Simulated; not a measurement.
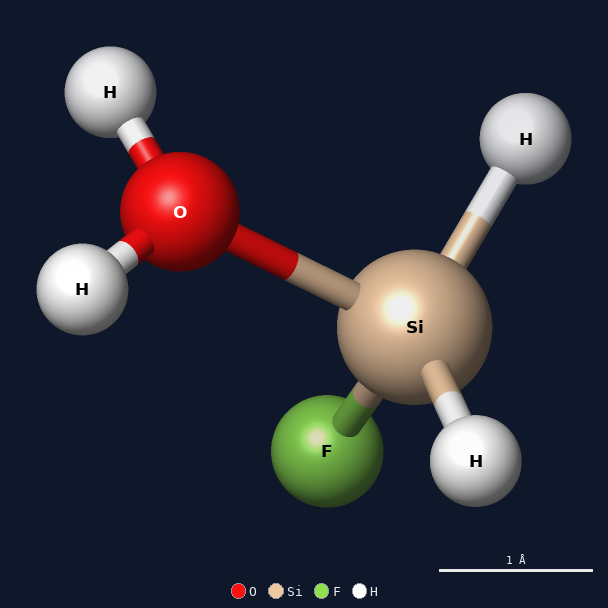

Source: calculation with the program.

Rendered structure (ball-and-stick style). Every bond is drawn as one stick, whatever its order.

The species has charge +1 and is a spin singlet.

Describe the molecule.

The species is FH4OSi(+). Coordination, clear cases only: 1 Si tetrahedral.

The run behind this (7 atoms in its input) took 21 s of wall time on 2 threads of Arm Neoverse V1. The host was shared, and the program was a development build.
